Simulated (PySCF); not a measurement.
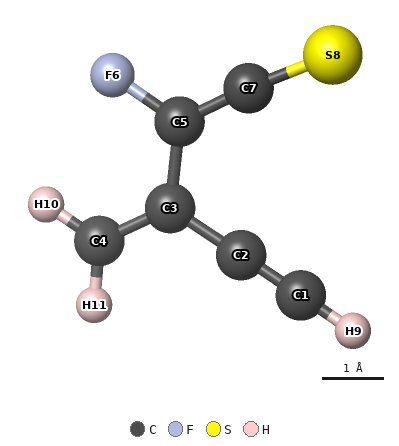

Figure 1. The input geometry (ball-and-stick view, seen at a tilt; atoms are numbered from 1 in the order of the input). Bond lengths as drawn: C–C 1.20 to 1.46 Å, C–F 1.36 Å, C–H 1.05 to 1.08 Å and C–S 1.55 Å.

# Run report: C₆H₃FS, NMR shielding calculation

The run: NMR shielding calculation of C₆H₃FS. Method and program: GIAO BHandHLYP/MINI NMR shielding, non-relativistic, gas phase (PySCF 2.14.0).

Some settings of this run were made unusual or wrong on purpose. The geometry comes from this level: GFN2-xTB. Figures and captions count atoms from 1; the log counts them from 0 in places.

### What the program printed
```
damping 0.90 in the first 6 cycles
final grid: 106720 points
cycle   1  E = -723.4882316331  dE =  1.687e+00  |g| = 4.704e-01  |ddm| = 5.979e+00
cycle   2  E = -723.5198608849  dE = -3.163e-02  |g| = 3.737e-01  |ddm| = 1.922e-01
cycle   3  E = -723.5383033451  dE = -1.844e-02  |g| = 3.040e-01  |ddm| = 1.408e-01
cycle   4  E = -723.5497547762  dE = -1.145e-02  |g| = 2.522e-01  |ddm| = 1.074e-01
cycle   5  E = -723.5572542747  dE = -7.499e-03  |g| = 2.126e-01  |ddm| = 8.484e-02
cycle   6  E = -723.5681955742  dE = -1.094e-02  |g| = 1.674e-01  |ddm| = 6.548e-01
cycle   7  E = -723.5631532396  dE =  5.042e-03  |g| = 2.056e-01  |ddm| = 5.528e-01
cycle   8  E = -723.5772942320  dE = -1.414e-02  |g| = 3.109e-02  |ddm| = 3.380e-01
cycle   9  E = -723.5776206478  dE = -3.264e-04  |g| = 7.002e-03  |ddm| = 5.110e-02
cycle  10  E = -723.5776349731  dE = -1.433e-05  |g| = 3.236e-03  |ddm| = 1.388e-02
cycle  11  E = -723.5776392110  dE = -4.238e-06  |g| = 8.436e-04  |ddm| = 6.954e-03
cycle  12  E = -723.5776394606  dE = -2.496e-07  |g| = 1.940e-04  |ddm| = 1.466e-03
cycle  13  E = -723.5776394889  dE = -2.831e-08  |g| = 5.908e-05  |ddm| = 7.459e-04
cycle  14  E = -723.5776394905  dE = -1.545e-09  |g| = 2.242e-05  |ddm| = 1.628e-04
cycle  15  E = -723.5776394907  dE = -2.383e-10  |g| = 5.580e-06  |ddm| = 5.197e-05
converged SCF energy = -723.5776394907

GIAO shielding tensors (ppm)
atom      isotropic    diamagn.    paramagn.     s11        s22        s33       span
  0 C      151.304     261.753    -110.449    110.240    122.775    220.895    110.655
  1 C      171.296     258.984     -87.688    104.811    105.799    303.279    198.469
  2 C      130.222     238.595    -108.373     38.044    153.455    199.167    161.123
  3 C      104.169     247.169    -143.000     17.892     88.684    205.930    188.038
  4 C       97.245     245.572    -148.327     19.041    110.801    161.891    142.850
  5 F      518.442     456.816      61.626    149.068    483.707    922.552    773.484
  6 C      -60.778     259.414    -320.193   -220.314    -43.887     81.866    302.180
  7 S     -243.663    1049.868   -1293.531  -1663.417    192.444    739.986   2403.403
  8 H       26.560      26.754      -0.194     21.444     22.469     35.767     14.323
  9 H       23.364      27.083      -3.719     20.641     21.253     28.197      7.556
 10 H       23.860      26.867      -3.007     19.954     21.814     29.813      9.859
```

This output came from the following input.

### The input
```
{"job": {"kind": "nmr", "xc": "BHandHLYP", "basis": "MINI", "pop": true, "scf": {"damp": 0.9, "max_cycle": 98}}, "charge": 0, "multiplicity": 1}
C     -1.732880    -1.574787     0.342232
C     -0.993288    -0.632517     0.278646
C     -0.125548     0.489423     0.205578
C     -0.568321     1.745286     0.342671
C      1.281419     0.180807    -0.028795
F      2.133141     1.237222    -0.102997
C      1.735817    -1.046981    -0.164801
S      2.168194    -2.530152    -0.312969
H     -2.383878    -2.395503     0.398989
H      0.101440     2.585122     0.285502
H     -1.610673     1.944751     0.514911
```

The first line tells a small driver script what to run in PySCF; the rest is the geometry in Å.

Launch command:
```bash
OMP_NUM_THREADS=1 python <driver script> task.json out
```

### Outcome

- outcome: converged
- total energy: −723.577639 hartree
- HOMO: −8.85 eV
- LUMO: −3.45 eV
- dipole moment: 1.19 D
- isotropic shielding, C: −60.8 to 171.3 ppm
- isotropic shielding, F: 518.4 ppm
- isotropic shielding, S: −243.7 ppm
- isotropic shielding, H: 23.4 to 26.6 ppm
- hardware: 1 CPU thread, shared host
- wall time: 4.5 s
- peak memory: 0.66 GiB

### Diagnosis

Some settings of this run were drawn to be unusual or wrong. It converged; results that depend on the unusual settings are not reference values.

Hardware used: one thread of Arm Neoverse V2. The machine was shared with other jobs.
